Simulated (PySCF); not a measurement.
**C5H8GeO (SMILES C#[C][GeH2][O]CC=C): density, localisation and related maps**

Input file:

```
{"job": {"kind": "uv", "xc": "CAM-B3LYP", "basis": "def2-SVPD", "nstates": 8, "ntriplets": 3}, "charge": 0, "multiplicity": 1}
C      2.604247    -1.279341     2.235796
C      2.449888    -0.864066     1.117333
Ge     2.113903    -0.196170    -0.638805
O      0.403580    -0.250225    -0.983104
C     -0.628378     0.360043    -0.233184
C     -1.942620     0.037378    -0.872572
C     -3.015683    -0.355761    -0.214086
H      2.759938    -1.645172     3.211462
H      2.630817     1.222643    -0.706393
H      2.630772    -1.091965    -1.712577
H     -0.611761     0.010243     0.806300
H     -0.491698     1.452276    -0.225048
H     -1.950050     0.140618    -1.948852
H     -3.012598    -0.472761     0.857337
H     -3.944770    -0.565407    -0.715519
```

Run with:

```sh
OMP_NUM_THREADS=1 python probes_run.py task.json out
```

Geometry: GFN2-xTB.

Method: PySCF, CAM-B3LYP/def2-SVPD, SCF density, gas phase.

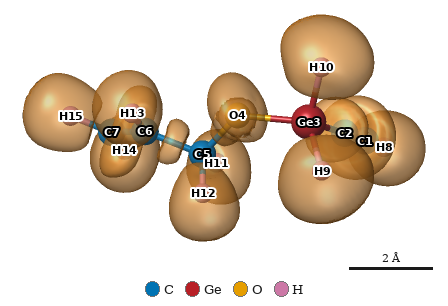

Figure 1. Isosurface of the ELF at 0.75 (orange), seen from one side. Only the valence region is drawn (cores and ρ < 0.01 e/Å³ removed).

### Identify the bonds, lone pairs and shells in this picture.

The surface consists of three regions between bonded C–C atoms (shared pairs), eight regions around hydrogen nuclei, one lobe of the valence shell of C pointing towards Ge (polar bonds) and one region on O in which the atom's valence shell and bonds are merged. Profiles from the grid: C–C (1.20 Å): the ELF peaks at about 0.85 between the atoms; a multiple bond. C–O (1.41 Å): the ELF peaks at about 0.90 between the atoms (a polar covalent bond).

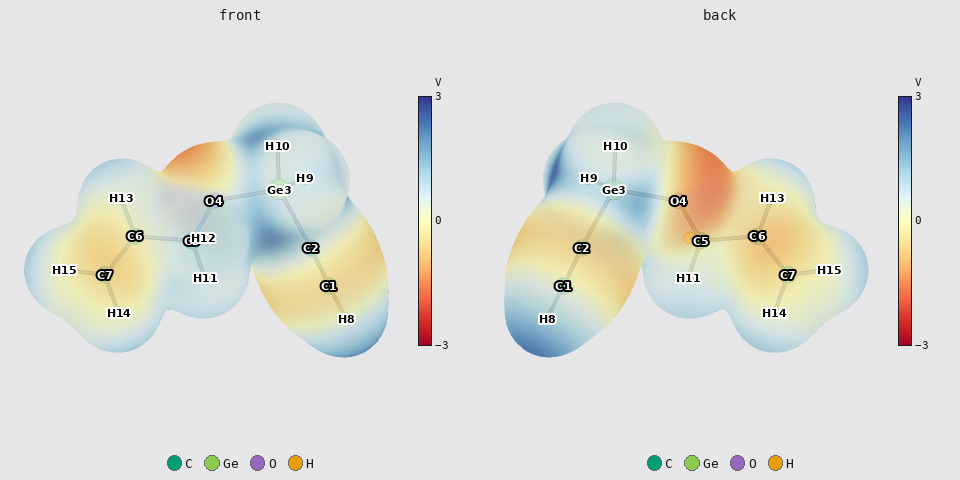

Figure 2. The molecular electrostatic potential painted on the density surface at 0.004 e/bohr³, seen from the front and from behind; red is negative and blue positive.

### Where is the surface potential most negative and most positive?

The most negative region (about −1.6 V) lies over O4, the most positive (about +2.3 V) over Ge3 and H8. O4 is a likely acceptor of a hydrogen bond.

### How polar is the molecule by this calculation?

Its dipole moment is 1.22 D.

Cost: the TDDFT CAM-B3LYP/def2-SVPD run behind this (15 atoms in its input) took 1.9 min of wall time on one thread of Arm Neoverse N1, with a peak memory of 1 GiB. The host was shared with other jobs.
